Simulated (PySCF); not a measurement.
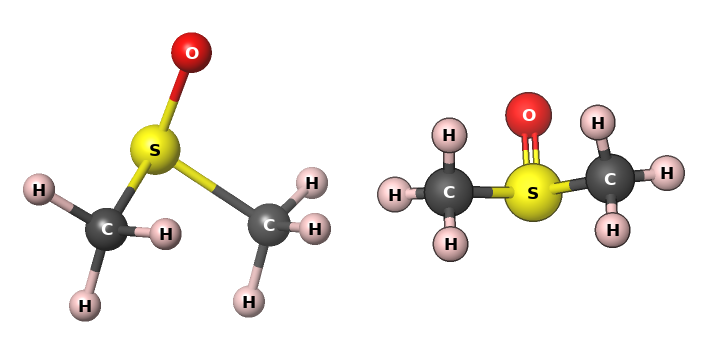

Both panels show the same species.

The geometry was computed by an optimisation with PBE0-D3(BJ)/def2-SVP. No frequency run is at hand to confirm it as a minimum.

> Count the atoms of each element.

C₂H₆OS, 10 atoms: 2 carbon, 6 hydrogen, 1 oxygen and 1 sulfur.

> Give a SMILES string for it.

CS(C)=O

> Give the symmetry (Schoenflies symbol).

Cs.

> Count the bonded pairs by element.

6 C–H, 2 C–S, 1 O–S.

Time and hardware: the PBE0-D3(BJ)/def2-SVP geometry optimisation behind this (10 atoms in its input) took 13 s of wall time on one thread (processor not recorded).
